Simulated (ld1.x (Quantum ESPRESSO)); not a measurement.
# Ca: generating and testing an ultrasoft potential

Do these settings give a usable potential? It is generated, then checked for transferability, scattering, ghosts and hardness.

Program: ld1.x (Quantum ESPRESSO) 7.5. Reference atom: LDA (PW92), scalar-relativistic, spherical and spin-unpolarised. All values are calculated.

### Step 1. Starting point

The settings as typed:

| Quantity | Value |
| --- | --- |
| element | calcium (Ca, Z = 20) |
| type | ultrasoft |
| frozen core | [Ne] |
| valence charge | 10 |
| reference configuration | 3s2 3p6 3d0 4s2 4p0 |
| partial waves | 3s (bound): rcut 1.70, rcutus 1.85 bohr; 4s (bound): rcut 1.70, rcutus 1.85 bohr; 3p (bound): rcut 1.75, rcutus 2.20 bohr; 4p (bound, empty): rcut 1.75, rcutus 2.20 bohr; 3d (bound, empty): rcut 2.30, rcutus 2.85 bohr; 3d channel at 0.8 Ry: rcut 2.30, rcutus 2.85 bohr |
| local potential | all-electron potential smoothed inside 1.80 bohr (lloc = -1) |
| core correction | Bessel-smoothed model core, default radius (core density twice the valence density) |
| augmentation charge | PSQ, radius 1.70 bohr |

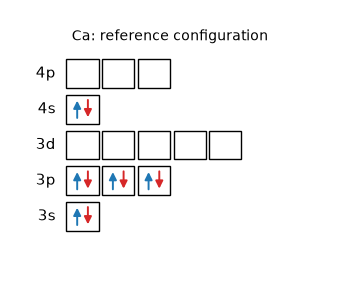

The outer shells as boxes. The arrows follow Hund's rule for the drawing; the calculation itself is spin-unpolarised.

The nodes and maxima of the atom's own shells, from an earlier all-electron run, set the scale for the radii.

All-electron outer shells of the reference configuration (LDA (PW92), scalar-relativistic, ld1.x):

```json
{"shell": "2s", "level (eV)": "-413.12", "outermost node (bohr)": "0.10", "outermost maximum (bohr)": "0.30"}
{"shell": "2p", "level (eV)": "-334.58", "outermost node (bohr)": "–", "outermost maximum (bohr)": "0.25"}
{"shell": "3s", "level (eV)": "-46.83", "outermost node (bohr)": "0.45", "outermost maximum (bohr)": "0.99"}
{"shell": "3p", "level (eV)": "-27.99", "outermost node (bohr)": "0.42", "outermost maximum (bohr)": "1.04"}
{"shell": "4s", "level (eV)": "-3.86", "outermost node (bohr)": "1.43", "outermost maximum (bohr)": "3.33"}
{"shell": "3d", "level (eV)": "-2.13", "outermost node (bohr)": "–", "outermost maximum (bohr)": "1.27"}
{"shell": "4p", "level (eV)": "-1.44", "outermost node (bohr)": "1.63", "outermost maximum (bohr)": "4.39"}
```

### Step 2. Generation

Ca.in reads:

```
 &input
   title='Ca', zed=20., rel=1, dft='PW', iswitch=3,
   config='[Ar] 3d0 4s2 4p0',
   nld=3, rlderiv=3.10, eminld=-5.0, emaxld=5.0, deld=0.02
 /
 &inputp
   pseudotype=3, tm=.true., lloc=-1, rcloc=1.80,
   nlcc=.true., new_core_ps=.true.,
   which_augfun='PSQ', rmatch_augfun=1.70,
   file_pseudopw='Ca.UPF', file_wfcaegen='ae.wfc', file_wfcncgen='nc.wfc', file_beta='beta', file_chi='chi', file_wfcusgen='us.wfc'
 /
6
3S  1  0   2.00   0.00  1.70  1.85  0.0
4S  2  0   2.00   0.00  1.70  1.85  0.0
3P  2  1   6.00   0.00  1.75  2.20  0.0
4P  3  1   0.00   0.00  1.75  2.20  0.0
3D  3  2   0.00   0.00  2.30  2.85  0.0
3D  3  2   0.00   0.80  2.30  2.85  0.0
 &test
   configts(1)='3s2 3p6 3d0 4s2 4p0'
 /
```

Launch:

```
$ ld1.x < Ca.in > Ca.out
```

What the program wrote to Ca.out (without the banner and most projector matrices):

```text
     Program LD1 v.7.5
     --------------------------- All-electron run ----------------------------

     Ca
     scalar relativistic calculation

     atomic number is 20.00
     dft =PW   lsd =0 sic =0 latt =0  beta=0.20 tr2=1.0E-14
     Exchange-correlation= PW
                           (   1   4   0   0   0   0   0)
     mesh =1169 r(mesh) =  99.90979 a.u. xmin = -7.00 dx = 0.01250
     1 Ry =  13.60569312 eV, c = 137.03599908

     n l     nl                  e(Ry)          e(Ha)          e(eV)
     1 0     1S 1( 2.00)      -289.4377      -144.7188     -3938.0001
     2 0     2S 1( 2.00)       -30.3635       -15.1817      -413.1162
     2 1     2P 1( 6.00)       -24.5912       -12.2956      -334.5802
     3 0     3S 1( 2.00)        -3.4421        -1.7211       -46.8324
     3 1     3P 1( 6.00)        -2.0569        -1.0284       -27.9855
     3 2     3D 1( 0.00)        -0.1568        -0.0784        -2.1332
     4 0     4S 1( 2.00)        -0.2840        -0.1420        -3.8643
     4 1     4P 1( 0.00)        -0.1058        -0.0529        -1.4390

     final scf error:  7.7E-15 reached in  23 iterations

     Etot =   -1357.382697 Ry,    -678.691348 Ha,  -18468.132423 eV

     Ekin =    1365.738908 Ry,     682.869454 Ha,   18581.824473 eV
     Encl =   -3227.102803 Ry,   -1613.551401 Ha,  -43906.970413 eV
     Eh   =     572.586903 Ry,     286.293451 Ha,    7790.441684 eV
     Exc  =     -68.605705 Ry,     -34.302852 Ha,    -933.428166 eV

     normalization and overlap integrals

     s(1S/1S) =  1.000000  <r> =   0.0770  <r2> =    0.0080  r(max) =   0.0506
     s(2S/2S) =  1.000000  <r> =   0.3655  <r2> =    0.1583  r(max) =   0.3025
     s(2P/2P) =  1.000000  <r> =   0.3284  <r2> =    0.1335  r(max) =   0.2477
     s(3S/3S) =  1.000000  <r> =   1.1584  <r2> =    1.5514  r(max) =   0.9918
     s(3P/3P) =  1.000000  <r> =   1.2738  <r2> =    1.9194  r(max) =   1.0427
     s(3D/3D) =  1.000000  <r> =   2.3254  <r2> =    7.5677  r(max) =   1.2735
     s(4S/4S) =  1.000000  <r> =   3.9733  <r2> =   18.1473  r(max) =   3.3343
     s(4P/4P) =  1.000000  <r> =   5.3445  <r2> =   33.2222  r(max) =   4.3897

     ------------------------ End of All-electron run ------------------------

     --------------------- Generating US pseudopotential ---------------------

      Generating local potential from pseudized AE potential:
      Matching radius rcloc =   1.8000

      Local pseudo, rcloc= 1.785 Estimated cut-off energy=     7.70 Ry

      Computing core charge for nlcc:

       r > 0.61 : true rho core
      Core charge pseudized with two Bessel functions
      Integrated core pseudo-charge :   5.83
      Wfc-us  3S rcutus= 1.830  Estimated cut-off energy=    15.94 Ry
      Wfc-us  4S rcutus= 1.830  Estimated cut-off energy=    32.27 Ry
      Wfc-us  3P rcutus= 2.180  Estimated cut-off energy=    17.80 Ry
      Wfc-us  4P rcutus= 2.180  Estimated cut-off energy=    33.60 Ry
      Wfc-us  3D rcutus= 2.870  Estimated cut-off energy=    13.93 Ry
      Wfc-us  3D rcutus= 2.870  Estimated cut-off energy=    26.23 Ry

     Q pseudized with Bessel functions
     Expected ecutrho=     130.3190 due to l1=  2   l2=  2

     ------------------- End of pseudopotential generation -------------------

     [... the all-electron block is printed once more ...]


     Computing logarithmic derivative in   3.11285
     Computing logarithmic derivative in   3.11285
     Computing the partial wave expansion
     R is outside the sphere for l=    0 j= 0.00
     R is outside the sphere for l=    0 j= 0.00
     R is outside the sphere for l=    1 j= 0.00
     R is outside the sphere for l=    1 j= 0.00
     R is outside the sphere for l=    2 j= 0.00
     R is outside the sphere for l=    2 j= 0.00

     ---------------------- Testing the pseudopotential ----------------------

     Ca
     scalar relativistic calculation

     atomic number is 20.00   valence charge is 10.00
     dft =PW   lsd =0 sic =0 latt =0  beta=0.20 tr2=1.0E-14
     mesh =1169 r(mesh) =  99.90979 xmin = -7.00 dx = 0.01250

     n l     nl             e AE (Ry)        e PS (Ry)    De AE-PS (Ry)
     1 0     3S   1( 2.00)       -3.44212       -3.44208       -0.00004
     2 1     3P   1( 6.00)       -2.05690       -2.05687       -0.00003
     3 2     3D   1( 0.00)       -0.15679       -0.15677       -0.00002
     2 0     4S   1( 2.00)       -0.28402       -0.28401       -0.00001
     3 1     4P   1( 0.00)       -0.10577       -0.10577        0.00000

     eps = 5.6E-15  iter =  4

     Etot =   -1357.382697 Ry,    -678.691348 Ha,  -18468.132423 eV
     Etotps =   -92.643123 Ry,     -46.321562 Ha,   -1260.473908 eV

     Ekin =      17.753599 Ry,       8.876799 Ha,     241.550016 eV
     Encl =    -143.323490 Ry,     -71.661745 Ha,   -1950.015426 eV
     Ehrt =      57.152665 Ry,      28.576333 Ha,     777.601623 eV
     Ecxc =     -29.837893 Ry,     -14.918946 Ha,    -405.965209 eV
     (Ecc =     -18.219347 Ry,      -9.109674 Ha,    -247.886848 eV)
     Epseu=       5.611996 Ry,       2.805998 Ha,      76.355089 eV

     ---------------------- End of pseudopotential test ----------------------
```

It took 4 s on 1 thread of Intel Xeon Platinum 8259CL at 2.50GHz, shared host. This counts the later configuration tests of the new file too.

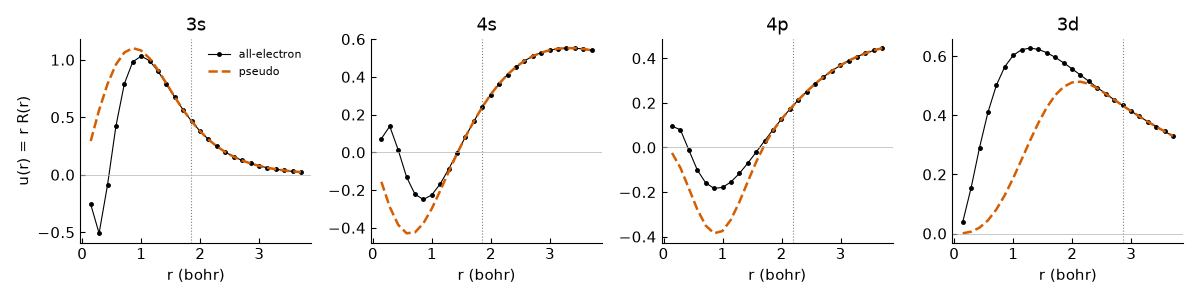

Bound waves of the atom and their pseudo partners (3s, 4s, 4p, 3d), with the matching radii dotted. The curves join 26 sampled radii, too few to resolve the innermost nodes.

[end of part 1 of 2]
